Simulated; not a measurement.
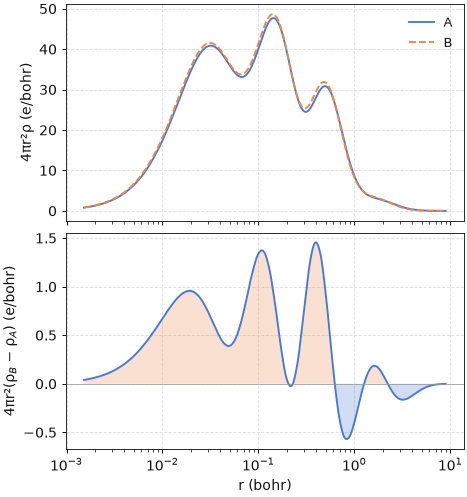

Two nuclei with the same 33 electrons, [Ar] 3d10 4s2 4p3 (4p1/2: 2, 4p3/2: 1), were computed: As; Z = 33.5 with 33 electrons. Level of theory: Dirac Kohn-Sham, PBE, spin-unpolarised, spherical densities, finite nucleus. Computed with the in-house radial solver.

The plot shows both radial densities and the radial density of run B less that of run A; on the logarithmic r axis, areas aren't charges.

Assign A and B and describe the change of the density.

Answer. A is As; B is Z = 33.5 with 33 electrons. B holds 0.59 electrons more than A where the difference is positive (most at r = 0.39 bohr) and 0.59 electrons fewer where it is negative (most at r = 0.83 bohr), with no net change. The larger nuclear charge draws every shell in.

Of two timed runs behind this, the shorter took 0.13 s of wall time and the longer 0.14 s, on one thread (processor not recorded).
